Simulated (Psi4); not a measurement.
**SVWN5/def2-SVP run of CH8Si2 (SMILES [SiH3]C[SiH3])**

What is the energy change on altering one bond length of CH8Si2 at SVWN5/def2-SVP? Input form: a Python script.

Program for the calculation: Psi4 1.11.

5 further runs of the same task are left out: 4 that didn't finish, 1 set aside as unsound or not needed.

## 1. Starting point

CH8Si2 has 11 atoms, charge 0, and is taken as a singlet. As SMILES, `[SiH3]C[SiH3]`. The coordinates come from a PBE0-D4/def2-TZVP relaxation.

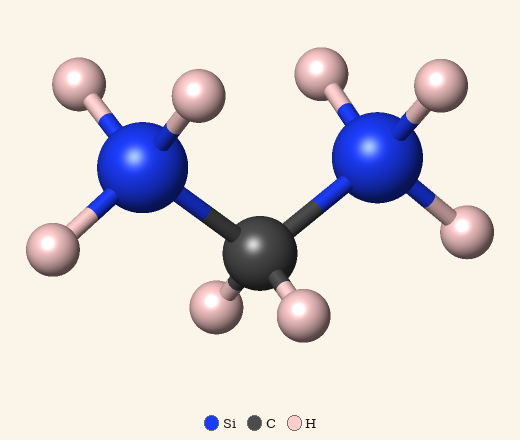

Viewed from a chosen angle; silicon blue, carbon dark grey, hydrogen pink.

## 2. Energy and gradient at SVWN5/def2-SVP

ch8si2.xyz reads:

```xyz
11
CH8Si2
Si    -1.158980     1.034720    -0.344660
C     -0.286340    -0.621440    -0.365590
Si     1.335180    -0.652340     0.569590
H     -2.435800     0.976800    -1.106490
H     -0.293510     2.078920    -0.955560
H     -1.463790     1.436810     1.054620
H     -0.954100    -1.377620     0.060730
H     -0.099440    -0.908830    -1.405770
H      1.110650    -0.304370     1.998260
H      2.282060     0.336720    -0.011600
H      1.964060    -1.999380     0.506460
```

run.py reads:

```python
import psi4

psi4.set_memory(2200000000)
psi4.set_num_threads(1)
psi4.core.set_output_file('run.log', False)

with open('ch8si2.xyz') as f:
    atoms = ''.join(f.readlines()[2:])
geom = psi4.geometry('0 1\n' + atoms + 'symmetry c1')

options = {'basis': 'def2-SVP', 'puream': True, 'e_convergence': 1e-09, 'd_convergence': 1e-08, 'scf_type': 'pk', 'dft_radial_points': 99, 'dft_spherical_points': 590}
psi4.set_options(options)

e_tot, wfn = psi4.gradient('scf', dft_functional={"name": "SVWN5", "x_functionals": {"LDA_X": {}}, "c_functionals": {"LDA_C_VWN": {}}}, molecule=geom, return_wfn=True)
psi4.oeprop(wfn, 'LOWDIN_CHARGES', 'QUADRUPOLE', 'WIBERG_LOWDIN_INDICES', title='SCF')
print('gradient / Eh bohr^-1')
print(e_tot.np.round(6))
print(f'energy = {wfn.energy():.10f} Eh')
for k, v in sorted(psi4.core.scalar_variables().items()):
    print(f'{k:45s} {v:18.10f}')
```

The run is started by

```console
$ python run.py
```

run.log:

```text
[...]
  Running in c1 symmetry.
[...]
  Nuclear repulsion =  151.529950661497395
[...]
  Multiplicity = 1
[...]
  Nalpha       = 21
  Nbeta        = 21
[...]
    Number of basis functions: 90
[...]
   @RKS iter   1:  -618.52956109777642   -2.30022e-03   9.06046e-03 ADIIS/DIIS
[...]
   @RKS iter  11:  -618.91978536604381   -1.13687e-12   2.74285e-09 DIIS
[...]
  @RKS Final Energy:  -618.91978536604381
   => Energetics <=
    Nuclear Repulsion Energy =            151.5299506614973950
    One-Electron Energy =               -1159.5256239318057396
    Two-Electron Energy =                 436.4400709582511695
    DFT Exchange-Correlation Energy =     -47.3641830539867286
    Empirical Dispersion Energy =           0.0000000000000000
    VV10 Nonlocal Energy =                  0.0000000000000000
    Total Energy =                       -618.9197853660438113
[...]
  -Total Gradient:
     Atom            X                  Y                   Z
    ------   -----------------  -----------------  -----------------
       1       -0.003232981721     0.005819239319    -0.000020759053
       2       -0.004418769572    -0.009575689334    -0.005624425449
       3        0.005786963840    -0.000283262070     0.003284189074
       4        0.005769551516     0.000192829603     0.003421848173
       5       -0.003951698027    -0.004817858767     0.002690541764
       6        0.001327108548    -0.001924046771    -0.006375333395
       7        0.007009065191     0.007874741102    -0.004590429285
       8       -0.002035526830     0.002909989001     0.010922678259
       9        0.000960254005    -0.001676063051    -0.006506672511
      10       -0.004319614277    -0.004566921059     0.002555051209
      11       -0.002891712085     0.006052754906     0.000246651180
[...]
 Multipole Moments:
 ------------------------------------------------------------------------------------
     Multipole            Electronic (a.u.)      Nuclear  (a.u.)        Total (a.u.)
 ------------------------------------------------------------------------------------
 L = 1.  Multiply by 2.5417464519 to convert [e a0] to [Debye]
 Dipole X            :         -0.0739007           -0.0521295           -0.1260302
 Dipole Y            :         -0.1605150           -0.1130379           -0.2735529
 Dipole Z            :         -0.0944832           -0.0664233           -0.1609064
 Magnitude           :                                                    0.3414757
 L = 2.  Multiply by 1.3450342976 to convert [e a0^2] to [Debye ang]
 Quadrupole XX       :       -256.1341762          227.1860750          -28.9481012
 Quadrupole XY       :        126.2931314         -125.4793828            0.8137485
[...]
```

The script printed:

```text
gradient / Eh bohr^-1
[[-3.2330e-03  5.8190e-03 -2.1000e-05]
 [-4.4190e-03 -9.5760e-03 -5.6240e-03]
 [ 5.7870e-03 -2.8300e-04  3.2840e-03]
 [ 5.7700e-03  1.9300e-04  3.4220e-03]
 [-3.9520e-03 -4.8180e-03  2.6910e-03]
 [ 1.3270e-03 -1.9240e-03 -6.3750e-03]
 [ 7.0090e-03  7.8750e-03 -4.5900e-03]
 [-2.0360e-03  2.9100e-03  1.0923e-02]
 [ 9.6000e-04 -1.6760e-03 -6.5070e-03]
 [-4.3200e-03 -4.5670e-03  2.5550e-03]
 [-2.8920e-03  6.0530e-03  2.4700e-04]]
energy = -618.9197853660 Eh
CURRENT ENERGY                                   -618.9197853660
CURRENT REFERENCE ENERGY                         -618.9197853660
DD SOLVATION ENERGY                                 0.0000000000
DFT FUNCTIONAL TOTAL ENERGY                      -618.9197853660
DFT TOTAL ENERGY                                 -618.9197853660
DFT VV10 ENERGY                                     0.0000000000
DFT XC ENERGY                                     -47.3641830540
GRID ELECTRONS ALPHA                               20.9999976928
GRID ELECTRONS BETA                                20.9999976928
GRID ELECTRONS TOTAL                               41.9999953856
NUCLEAR REPULSION ENERGY                          151.5299506615
ONE-ELECTRON ENERGY                             -1159.5256239318
PCM POLARIZATION ENERGY                             0.0000000000
PE ENERGY                                           0.0000000000
SCF ITERATION ENERGY                             -618.9197853660
SCF ITERATIONS                                     11.0000000000
SCF TOTAL ENERGY                                 -618.9197853660
TWO-ELECTRON ENERGY                               436.4400709583
XC GRID RADIAL POINTS                              99.0000000000
XC GRID SPHERICAL POINTS                          590.0000000000
XC GRID TOTAL POINTS                           606255.0000000000
```

Wall time 11 s (1 thread of Intel Xeon 6975P-C (Granite Rapids), shared host); peak memory 0.7 GiB.

## 3. The distorted shape: a single-point energy at SVWN5/def2-SVP

ch8si2.py reads:

```python
import psi4

psi4.set_memory('2200 MB')
psi4.set_num_threads(1)
psi4.core.set_output_file('run.log', False)

mol = psi4.geometry("""
0 1
Si    -0.793215     0.552222    -2.023762
C      0.079425    -1.103938    -2.044692
Si     1.700945    -1.134838    -1.109512
H     -2.070035     0.494302    -2.785592
H      0.072255     1.596422    -2.634662
H     -1.463790     1.436810     1.054620
H     -0.588335    -1.860118    -1.618372
H      0.266325    -1.391328    -3.084872
H      1.476415    -0.786868     0.319158
H      2.647825    -0.145778    -1.690702
H      2.329825    -2.481878    -1.172642
units angstrom
symmetry c1
no_reorient
no_com
""")

options = {'basis': 'def2-SVP', 'puream': True, 'e_convergence': 1e-09, 'd_convergence': 1e-08, 'scf_type': 'pk', 'dft_radial_points': 99, 'dft_spherical_points': 590}
psi4.set_options(options)

energy_value, wavefunction = psi4.energy("scf", dft_functional={"name": "SVWN5", "x_functionals": {"LDA_X": {}}, "c_functionals": {"LDA_C_VWN": {}}}, molecule=mol, return_wfn=True)
psi4.oeprop(wavefunction, "MULLIKEN_CHARGES", "MAYER_INDICES", "WIBERG_LOWDIN_INDICES", title="SCF")
print(f'scf energy: {energy_value:.10f} Eh')
```

The run is started by

```console
$ python ch8si2.py
```

run.log:

```text
[...]
  Running in c1 symmetry.
[...]
  Nuclear repulsion =  147.566941779964083
[...]
  Multiplicity = 1
[...]
  Nalpha       = 21
  Nbeta        = 21
[...]
    Number of basis functions: 90
[...]
   @RKS iter   1:  -618.16689048945375    1.88479e-01   1.00303e-02 ADIIS/DIIS
[...]
   @RKS iter  17:  -618.76927003052992   -5.30918e-11   3.88174e-09 DIIS
[...]
    Orbital Energies [Eh]
    ---------------------
    Doubly Occupied:
       1A    -65.143096     2A    -65.103293     3A     -9.802317
       4A     -5.060987     5A     -5.026228     6A     -3.507836
       7A     -3.503849     8A     -3.503790     9A     -3.470298
      10A     -3.470011    11A     -3.469839    12A     -0.654351
      13A     -0.490716    14A     -0.469612    15A     -0.403281
      16A     -0.358657    17A     -0.324791    18A     -0.304045
      19A     -0.302717    20A     -0.292460    21A     -0.204118
[...]
  @RKS Final Energy:  -618.76927003052992
   => Energetics <=
    Nuclear Repulsion Energy =            147.5669417799640826
    One-Electron Energy =               -1150.8345985386372377
    Two-Electron Energy =                 431.6988773968371333
    DFT Exchange-Correlation Energy =     -47.2004906686939023
    Empirical Dispersion Energy =           0.0000000000000000
    VV10 Nonlocal Energy =                  0.0000000000000000
    Total Energy =                       -618.7692700305299240
[...]
 Multipole Moments:
 ------------------------------------------------------------------------------------
     Multipole            Electronic (a.u.)      Nuclear  (a.u.)        Total (a.u.)
 ------------------------------------------------------------------------------------
 L = 1.  Multiply by 2.5417464519 to convert [e a0] to [Debye]
 Dipole X            :        -29.8200759           29.9620896            0.1420137
 Dipole Y            :         33.2647267          -33.8614128           -0.5966862
 Dipole Z            :        127.0966196         -128.0233741           -0.9267545
 Magnitude           :                                                    1.1113398
[...]
  Mulliken Charges: (a.u.)
   Center  Symbol    Alpha    Beta     Spin     Total
       1    SI     6.90519  6.90519  0.00000  0.18961
       2     C     3.22995  3.22995  0.00000 -0.45989
       3    SI     6.91148  6.91148  0.00000  0.17704
       4     H     0.49910  0.49910  0.00000  0.00181
       5     H     0.50122  0.50122  0.00000 -0.00244
       6     H     0.56548  0.56548  0.00000 -0.13096
       7     H     0.43321  0.43321  0.00000  0.13358
       8     H     0.43271  0.43271  0.00000  0.13457
       9     H     0.50204  0.50204  0.00000 -0.00407
      10     H     0.50990  0.50990  0.00000 -0.01980
      11     H     0.50972  0.50972  0.00000 -0.01945
[...]
```

Standard output:

```text
scf energy: -618.7692700305 Eh
```

It took 11 s on 1 thread of Intel Xeon 6975P-C (Granite Rapids), shared host; peak memory 0.69 GiB.

## 4. Summary of results

Level: SVWN5/def2-SVP.

| quantity | value |
| --- | --- |
| first shape: total energy | -618.91979 Eh |
| first shape: dipole moment | 0.87 D |
| first shape: HOMO energy | -7.57 eV |
| first shape: LUMO energy | -0.35 eV |
| first shape: HOMO–LUMO gap | 7.22 eV |
| first shape: largest force on an atom | 0.615 eV/Å |
| distorted shape: total energy | -618.76927 Eh |
| distorted shape: dipole moment | 2.82 D |
| distorted shape: HOMO energy | -5.55 eV |
| distorted shape: LUMO energy | -4.14 eV |
| distorted shape: HOMO–LUMO gap | 1.42 eV |
| energy change with the Si1–H6 bond stretched from 1.487 to 3.272 Å | 4.096 eV |

In words: One bond (distorted shape) is far stretched, which a spin-restricted single reference describes badly; a broken-symmetry solution may lie lower. With the Si1–H6 bond stretched from 1.487 to 3.272 Å the energy rises by 4.10 eV (94 kcal/mol). The first shape isn't relaxed at this level, so the change isn't measured from a minimum. A restricted reference can't describe the breaking bond well at this length. The largest force (first shape) is 0.61 eV/Å: the shape isn't a stationary point for this species at this level.
